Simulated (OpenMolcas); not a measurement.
**Excited-state calculation of AlH3 (part 1 of 2)**

System: AlH3, SMILES [AlH3].
Method: CASSCF/ANO-R1, sfX2C, PCM solvent chloroform (OpenMolcas 26.06).

The geometry comes from this level: PBE0-D4/def2-TZVP.

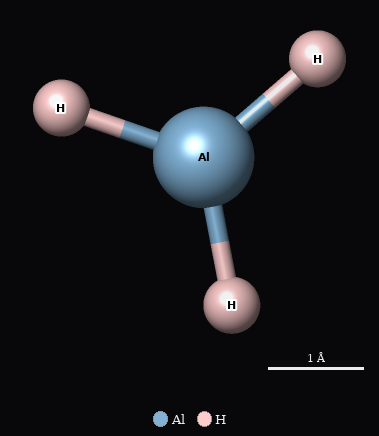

The structure (ball-and-stick view, seen on its broad side). Sticks mark near contacts. Bond lengths as drawn: Al–H 1.59 Å.

The input
```
&gateway
 coord
 4
 bohr
 Al     0.02588925    -0.02796795    -0.00963760
 H      1.19657458     1.26781726     2.42565245
 H     -2.53374479    -1.57225214     0.19861022
 H      1.41616076     0.21864131    -2.65298651
 basis=ANO-R1
 group=NoSym
 ricd
 rf-input
 PCM-Model
 Solvent=chloroform
 End of RF-Input

&seward

&rasscf
 fileorb=$CurrDir/step2.RasOrb
 spin=1
 nactel=6 0 0
 inactive=5
 ras2=7
 ciroot=5 5 1
 orblisting=Nothing
 rfroot=1
```

Launch command:
```bash
export MOLCAS_MEM=1860
pymolcas step8.input > step8.log
```

Output
```
--- Start Module: gateway ---

                                              &GATEWAY

                       available to each process: 1.9 GB of memory, 1 thread

++    Symmetry information:
      ---------------------

                    Character Table for C1

                             E
                    a        1  x, y, xy, Rz, z, xz, Ry, yz, Rx, I
--

++    Basis set information:
      ----------------------

      Basis set label: AL.ANO-R...4S3P1D.

      Electronic valence basis set:
      ------------------
      Associated Effective Charge  13.000000 au
      Associated Actual Charge     13.000000 au
      Nuclear Model: Finite nucleus - Gaussian distribution
        Gaussian exponent, Xi/bohr**(-2):  4.43360E+08

      Shell  nPrim  nBasis  Cartesian Spherical Contaminant
         s      16       4        X
         p      11       3        X
         d       7       1                 X

      Basis set label: H.ANO-R...2S1P.

      Electronic valence basis set:
      ------------------
      Associated Effective Charge   1.000000 au
      Associated Actual Charge      1.000000 au
      Nuclear Model: Finite nucleus - Gaussian distribution
        Gaussian exponent, Xi/bohr**(-2):  2.12482E+09

      Shell  nPrim  nBasis  Cartesian Spherical Contaminant
         s       7       2        X
         p       4       1        X
--

++    Molecular structure info:
      -------------------------

                    ************************************************
                    **** Cartesian Coordinates / bohr, angstrom ****
                    ************************************************

     Center  Label                x              y              z                     x              y              z
        1      AL1              0.025889      -0.027968      -0.009638              0.013700      -0.014800      -0.005100
        2      H2               1.196575       1.267817       2.425652              0.633200       0.670900       1.283600
        3      H3              -2.533745      -1.572252       0.198610             -1.340800      -0.832000       0.105100
        4      H4               1.416161       0.218641      -2.652987              0.749400       0.115700      -1.403900

                    ***************************************
                    *    InterNuclear Distances / bohr    *
                    ***************************************

               1 AL1           2 H2            3 H3            4 H4
    1 AL1      0.000000
    2 H2       2.996698        0.000000
    3 H3       2.996649        5.190471        0.000000
    4 H4       2.996826        5.190526        5.190439        0.000000

                    *******************************************
                    *    InterNuclear Distances / angstrom    *
                    *******************************************

               1 AL1           2 H2            3 H3            4 H4
    1 AL1      0.000000
    2 H2       1.585784        0.000000
    3 H3       1.585759        2.746679        0.000000
    4 H4       1.585852        2.746708        2.746662        0.000000

                    **************************************
                    *    Valence Bond Angles / degree    *
                    **************************************
                          Atom centers                 Phi
                      2 H2       1 AL1      3 H3       120.00
                      2 H2       1 AL1      4 H4       120.00
                      3 H3       1 AL1      4 H4       120.00
--

            Nuclear Potential Energy             13.59219081 au

--- Stop Module: gateway /rc=_RC_ALL_IS_WELL_ ---

--- Start Module: seward ---

                                              &SEWARD

                       available to each process: 1.9 GB of memory, 1 thread

               SEWARD will generate:
                  Multipole Moment integrals up to order  2
                  Kinetic Energy integrals
                  Nuclear Attraction integrals (finite nuclei - Gaussian type)
                  One-Electron Hamiltonian integrals
                  Velocity integrals
                  Relativistic X2C integrals
                  Reaction Field integrals (PCM)
                  Orbital angular momentum around (  0.0259  -0.0280  -0.0096 )
                  Velocity quadrupole around (  0.0259  -0.0280  -0.0096 )
                  Atomic mean-field integrals
                  RI decomposed two-electron repulsion integrals stored Cholesky style
                   - acCD auxiliary basis
                   - CD Threshold:   1.00E-04

                   Integrals are discarded if absolute value <: 1.00E-14
                   Integral cutoff threshold is set to       <: 1.00E-16

            Nuclear Potential Energy             13.59219081 au

      Basis set specifications :
      Symmetry species         a
      Basis functions           33

--- Stop Module: seward /rc=_RC_ALL_IS_WELL_ ---

--- Start Module: rasscf ---

                                              &RASSCF

                       available to each process: 1.9 GB of memory, 1 thread

      Header of the ONEINT file:
      --------------------------

      OrdInt status: non-squared

      Cartesian coordinates in angstrom:
      -----------------------------------------------------
      No.  Label        X            Y            Z
      -----------------------------------------------------
       1   AL1        0.01370000  -0.01480000  -0.00510000
       2   H2         0.63320000   0.67090000   1.28360000
       3   H3        -1.34080000  -0.83200000   0.10510000
       4   H4         0.74940000   0.11570000  -1.40390000
      -----------------------------------------------------
      Nuclear repulsion energy =   13.59219081

++    Wave function specifications:
      -----------------------------

      Number of closed shell electrons          10
      Number of electrons in active shells       6
      Max number of holes in RAS1 space          0
      Max nr of electrons in RAS3 space          0
      Number of inactive orbitals                5
      Number of active orbitals                  7
      Number of secondary orbitals              21
      Spin quantum number                      0.0
      State symmetry                             1
--

++    Orbital specifications:
      -----------------------

      Symmetry species                           1
                                                 a
      Frozen orbitals                            0
      Inactive orbitals                          5
      Active orbitals                            7
      RAS1 orbitals                              0
      RAS2 orbitals                              7
      RAS3 orbitals                              0
      Secondary orbitals                        21
      Deleted orbitals                           0
      Number of basis functions                 33
--

++    CI expansion specifications:
      ----------------------------

      Number of CSFs                           490
      Number of spin combinations              630
      Number of determinants                  1225
      Number of root(s) required                 5
      Root chosen for geometry opt.              5
      CI roots used                              1     2     3     4     5
      weights                                0.200 0.200 0.200 0.200 0.200
      highest root included in the CI            5
      max. size of the explicit Hamiltonian    200
--

++    Optimization specifications:
      ----------------------------

      RASSCF algorithm: LK RI/DF
      Maximum number of macro iterations       200
      Maximum number of SX iterations          100
      Threshold for RASSCF energy            1.000E-08
      Threshold for max MO rotation          1.000E-01
      Threshold for max BLB element          1.000E-04
      Level shift parameter                  5.000E-01
      Make Quasi-Newton update

      Polarizable Continuum Model (PCM) activated
      Solvent: chloroform
      Version: Dielectric
      Average area for surface element on the cavity boundary: 0.4000 angstrom^2
      Minimum radius for added spheres: 0.2000 angstrom
      Calculation type: equilibrium

      Reaction field from state:            1
--

      The MO-coefficients are taken from the file:
      step2.RasOrb
      Title: RASSCF average (pseudo-natural) orbitals

      Total molecular charge    0.00

      ************************************************************************************************************************
      *                                            Wave function control section                                             *
      ************************************************************************************************************************

                                         RASSCF iterations: Energy and convergence statistics
                                         ----------------------------------------------------

          iter iter root      energy       change     param      element    value   shift minimum  type update hh:mm:ss
 Nr of preliminary CI iterations:   4
        1   4    7    0  -243.91085036    0.00E+00   1.57E-02    6  24 1 -2.58E-02*  0.34   0.00    SX    NO    0:00:00
        2   4    7    0  -243.91637974   -5.53E-03* -1.34E-02    6  24 1 -1.05E-02*  0.34   0.00    SX    NO    0:00:00
        3   1    7    0  -243.91742139   -1.04E-03* -6.97E-03    8  19 1  4.16E-03*  0.34   0.00    SX    NO    0:00:00
        4   4    7    0  -243.91759837   -1.77E-04* -5.85E-03    7  16 1 -1.73E-03*  0.34   0.00    SX    NO    0:00:00
        5   6    7    0  -243.91775800   -1.60E-04* -1.12E-02    7  16 1 -1.06E-03*  0.34   1.03    QN   YES    0:00:00
        6   6    6    0  -243.91785423   -9.62E-05* -4.51E-03    8  19 1 -5.74E-04*  0.35   1.01    QN   YES    0:00:00
        7   5    6    0  -243.91788972   -3.55E-05* -1.64E-02   12  15 1 -4.36E-04*  0.35   1.03    QN   YES    0:00:00
        8   7    6    0  -243.91789027   -5.48E-07* -1.03E-02    4  32 1  4.71E-04*  0.35   0.35    LS   YES    0:00:00
        9   8    6    0  -243.91790026   -9.99E-06* -1.00E-02   12  15 1 -3.00E-04*  0.35   0.90    QN   YES    0:00:00
       10   7    6    0  -243.91789391    6.34E-06* -5.95E-03    8  14 1  1.15E-04*  0.35   0.14    LS   YES    0:00:00
       11   8    6    0  -243.91789557   -1.66E-06*  6.84E-03   12  15 1 -1.91E-04*  0.35   0.83    QN   YES    0:00:00
       12   7    6    0  -243.91789392    1.65E-06*  3.86E-03    7  21 1  7.38E-05   0.35   0.19    LS   YES    0:00:00
       13   7    6    0  -243.91789386    5.93E-08* -3.02E-03    4  32 1 -1.24E-04*  0.35   0.66    QN   YES    0:00:00
       14   7    5    0  -243.91789442   -5.56E-07* -4.48E-03   12  16 1  5.52E-05   0.35   2.50    LS   YES    0:00:00
       15   7    6    0  -243.91789089    3.52E-06* -3.01E-03    8  19 1  8.85E-05   0.35   0.03    LS   YES    0:00:00
       16   6    5    0  -243.91789065    2.43E-07*  2.08E-04    4  32 1 -8.88E-05   0.35   0.21    QN   YES    0:00:00
       17   4    5    0  -243.91789218   -1.53E-06*  1.14E-03    7  15 1  4.55E-05   0.35   1.01    QN   YES    0:00:00
       18   5    5    0  -243.91789406   -1.87E-06* -1.11E-03    5  23 1 -4.98E-05   0.35   1.01    QN   YES    0:00:00
       19   4    5    0  -243.91789475   -6.98E-07* -2.33E-03    3  28 1 -5.44E-05   0.35   1.01    QN   YES    0:00:00
       20   6    5    0  -243.91789539   -6.37E-07* -4.64E-03    4  32 1  4.67E-05   0.35   1.03    QN   YES    0:00:00
       21   6    5    0  -243.91789576   -3.67E-07* -8.00E-03   12  16 1 -7.55E-05   0.35   1.12    QN   YES    0:00:00
       22   7    5    0  -243.91789540    3.55E-07* -4.92E-03   12  16 1 -1.02E-04*  0.35   0.11    LS   YES    0:00:00
       23   6    5    0  -243.91789311    2.29E-06* -3.46E-03    3  33 1  9.28E-05   0.35  -0.01    LS   YES    0:00:00
       24   5    5    0  -243.91789425   -1.14E-06* -1.31E-02   12  16 1 -9.55E-05   0.35   1.02    QN   YES    0:00:00
       25   7    5    0  -243.91789433   -7.80E-08* -1.90E-02    4  32 1 -1.75E-04*  0.35   0.31    QN   YES    0:00:00
       26   7    6    0  -243.91789259    1.74E-06* -1.25E-01*   4  32 1 -1.50E-04*  0.35   0.06    QN   YES    0:00:00
       27   8    6    0  -243.91791617   -2.36E-05* -1.32E-01*   7  21 1  7.97E-04*  0.35   2.50    LS   YES    0:00:00
       28   7    7    0  -243.91799958   -8.34E-05* -1.36E-01*   7  21 1  2.33E-03*  0.33   2.50    LS   YES    0:00:00
       29   6    8    0  -243.91814991   -1.50E-04* -1.93E-01*   7  21 1  4.45E-03*  0.30   2.50    QN   YES    0:00:00
       30   9   38    0  -243.92259658   -4.45E-03* -1.27E-01*   7  16 1  1.69E-02*  0.30  -0.50    QN   YES    0:00:00
       31   4   29    0  -243.91837894    4.22E-03* -1.00E-01*  12  13 1  1.42E-02*  0.34  -0.50    LS   YES    0:00:00
       32   4   24    0  -243.92181882   -3.44E-03* -1.84E-01*   7  15 1 -1.56E-02*  0.31   2.07    QN   YES    0:00:00
       33   4   15    0  -243.92376794   -1.95E-03* -6.05E-02    7  15 1 -2.44E-02*  0.27   0.98    QN   YES    0:00:00
       34   4   63    0  -243.92127190    2.50E-03* -2.61E-01*   7  21 1  2.39E-02*  0.29  -0.49    QN   YES    0:00:00
       35   5   19    0  -243.93034569   -9.07E-03*  2.51E-01*   7  15 1 -3.19E-02*  0.24   1.50    QN   YES    0:00:00
       36   4   26    0  -243.93619468   -5.85E-03*  8.08E-02    7  15 1 -3.38E-02*  0.21   1.29    QN   YES    0:00:00
       37   3   14    0  -243.93859724   -2.40E-03*  3.86E-02    7  15 1 -2.32E-02*  0.21   1.57    QN   YES    0:00:00
       38   6   12    0  -243.93943802   -8.41E-04*  4.82E-02    7  15 1 -9.88E-03*  0.20   2.50    LS   YES    0:00:00
       39   4   12    0  -243.93874985    6.88E-04*  2.53E-02    7  15 1  7.03E-03*  0.20   0.18    LS   YES    0:00:00
       40   5   12    0  -243.93939858   -6.49E-04*  3.61E-02    7  21 1 -3.43E-03*  0.20   1.00    QN   YES    0:00:00
       41   4   11    0  -243.93935178    4.68E-05*  1.87E-02    7  21 1 -2.05E-03*  0.20   0.22    LS   YES    0:00:00
       42   4   12    0  -243.93940551   -5.37E-05*  3.46E-02    7  21 1 -2.75E-03*  0.20   0.85    QN   YES    0:00:00
       43   6   11    0  -243.93921027    1.95E-04*  1.94E-02   10  13 1  7.83E-04*  0.20   0.14    LS   YES    0:00:00
       44   5   11    0  -243.93936708   -1.57E-04*  2.98E-02    7  21 1 -1.45E-03*  0.20   0.91    QN   YES    0:00:00
       45   6   10    0  -243.93918068    1.86E-04*  1.76E-02   10  13 1  7.18E-04*  0.20   0.10    LS   YES    0:00:00
       46   5   10    0  -243.93931753   -1.37E-04* -2.80E-02    7  21 1 -7.86E-04*  0.20   0.94    QN   YES    0:00:00
       47   6   10    0  -243.93914421    1.73E-04* -1.71E-02   10  13 1  5.49E-04*  0.20   0.07    LS   YES    0:00:00
       48   5   10    0  -243.93926725   -1.23E-04* -2.85E-02   10  13 1  6.46E-04*  0.20   0.95    QN   YES    0:00:00
       49   5   10    0  -243.93912056    1.47E-04* -1.78E-02    7  15 1  4.60E-04*  0.20   0.06    LS   YES    0:00:00
       50   5   10    0  -243.93922437   -1.04E-04* -2.78E-02   10  13 1  5.58E-04*  0.20   0.96    QN   YES    0:00:00
       51   5   10    0  -243.93910418    1.20E-04* -1.77E-02    8  14 1  3.63E-04*  0.20   0.05    LS   YES    0:00:00
       52   5   10    0  -243.93918907   -8.49E-05* -2.51E-02   10  13 1  4.56E-04*  0.20   0.97    QN   YES    0:00:00
       53   5   10    0  -243.93909709    9.20E-05* -1.62E-02    8  14 1  2.82E-04*  0.20   0.04    LS   YES    0:00:00
       54   7   10    0  -243.93916213   -6.50E-05* -2.12E-02   10  13 1  3.56E-04*  0.20   0.97    QN   YES    0:00:00
       55   5    9    0  -243.93909612    6.60E-05* -1.38E-02    7  13 1 -2.01E-04*  0.20   0.04    LS   YES    0:00:00
       56   5   10    0  -243.93914287   -4.67E-05* -1.67E-02    7  15 1  2.92E-04*  0.20   0.98    QN   YES    0:00:00
       57   5    9    0  -243.93909944    4.34E-05* -1.10E-02    7  13 1 -1.30E-04*  0.20   0.03    LS   YES    0:00:00
       58   5    9    0  -243.93913001   -3.06E-05* -1.25E-02    7  15 1  2.30E-04*  0.20   0.98    QN   YES    0:00:00
       59   5    8    0  -243.93910329    2.67E-05* -8.31E-03    4  32 1 -8.41E-05   0.20   0.03    LS   YES    0:00:00
       60   5    9    0  -243.93912193   -1.86E-05*  8.92E-03    7  15 1  1.74E-04*  0.20   0.98    QN   YES    0:00:00
       61   5    8    0  -243.93910679    1.51E-05*  5.98E-03    4  32 1 -5.33E-05   0.20   0.03    LS   YES    0:00:00
       62   5    9    0  -243.93911731   -1.05E-05*  6.19E-03    7  13 1 -1.29E-04*  0.20   0.98    QN   YES    0:00:00
       63   5    7    0  -243.93910924    8.07E-06*  4.16E-03    4  32 1 -3.19E-05   0.20   0.03    LS   YES    0:00:00
       64   5    8    0  -243.93911479   -5.55E-06*  4.20E-03    7  13 1 -9.65E-05   0.20   0.98    QN   YES    0:00:00
       65   5    7    0  -243.93911080    3.99E-06*  2.83E-03    4  32 1 -1.81E-05   0.20   0.03    LS   YES    0:00:00
       66   5    8    0  -243.93911350   -2.70E-06*  2.81E-03    7  13 1 -6.97E-05   0.20   0.98    QN   YES    0:00:00
       67   5    7    0  -243.93911172    1.78E-06*  1.89E-03   11  13 1  9.72E-06   0.20   0.04    LS   YES    0:00:00
       68   5    8    0  -243.93911288   -1.16E-06*  1.85E-03    7  13 1 -4.87E-05   0.20   0.97    QN   YES    0:00:00
       69   5    6    0  -243.93911223    6.52E-07*  1.23E-03   11  13 1  8.60E-06   0.20   0.05    LS   YES    0:00:00
       70   5    8    0  -243.93911262   -3.93E-07*  1.20E-03    7  13 1 -3.26E-05   0.20   0.96    QN   YES    0:00:00
       71   5    6    0  -243.93911250    1.21E-07*  7.51E-04   11  13 1  7.50E-06   0.20   0.11    LS   YES    0:00:00
       72   5    7    0  -243.93911254   -4.26E-08* -9.52E-04    7  13 1 -1.94E-05   0.20   0.88    QN   YES    0:00:00
       73   5    6    0  -243.93911264   -9.61E-08* -2.61E-04    7  15 1 -6.95E-06   0.20   1.01    QN   YES    0:00:00
       74   3    6    0  -243.93911275   -1.09E-07*  5.13E-04    7  15 1 -7.12E-06   0.20   1.00    QN   YES    0:00:00
       75   4    6    0  -243.93911314   -3.92E-07*  5.67E-04    7  13 1  4.87E-06   0.20   1.00    QN   YES    0:00:00
       76   3    5    0  -243.93911295    1.92E-07*  3.95E-04    8  13 1  1.78E-06   0.20   0.00    LS   YES    0:00:00
       77   3    5    0  -243.93911307   -1.19E-07*  3.41E-04    7  13 1  3.88E-06   0.20   1.00    QN   YES    0:00:00
       78   3    5    0  -243.93911273    3.38E-07*  2.38E-04    4  32 1  1.69E-06   0.20   0.00    LS   YES    0:00:00
       79   3    5    0  -243.93911295   -2.17E-07*  2.26E-04    7  27 1 -3.18E-06   0.20  -0.50    QN   YES    0:00:00
       80   3    4    0  -243.93911264    3.03E-07*  1.58E-04    3  33 1 -1.09E-06   0.20   0.00    LS   YES    0:00:00
       81   1    5    0  -243.93911286   -2.12E-07*  1.57E-04   11  13 1  2.58E-06   0.20  -0.50    QN   YES    0:00:00
       82   1    4    0  -243.93911262    2.33E-07*  1.10E-04    3  33 1 -5.81E-07   0.20   0.00    LS   YES    0:00:00
       83   1    5    0  -243.93911279   -1.63E-07* -1.11E-04   11  13 1  1.81E-06   0.20  -0.50    QN   YES    0:00:00
       84   1    4    0  -243.93911264    1.46E-07* -7.78E-05    7  13 1 -4.11E-07   0.20   0.00    LS   YES    0:00:00
       85   1    5    0  -243.93911274   -1.02E-07* -7.84E-05   11  13 1  1.27E-06   0.20  -0.50    QN   YES    0:00:00
       86   1    3    0  -243.93911265    9.43E-08* -5.48E-05    7  13 1 -2.87E-07   0.20   0.00    LS   YES    0:00:00
       87   1    4    0  -243.93911271   -6.61E-08* -5.51E-05   11  13 1  8.87E-07   0.20  -0.50    QN   YES    0:00:00
```

The OpenMolcas run behind this (4 atoms in its input) took 12 s of wall time on one thread of Intel Xeon 6975P-C (Granite Rapids). The host was shared with other jobs, which can slow a run.
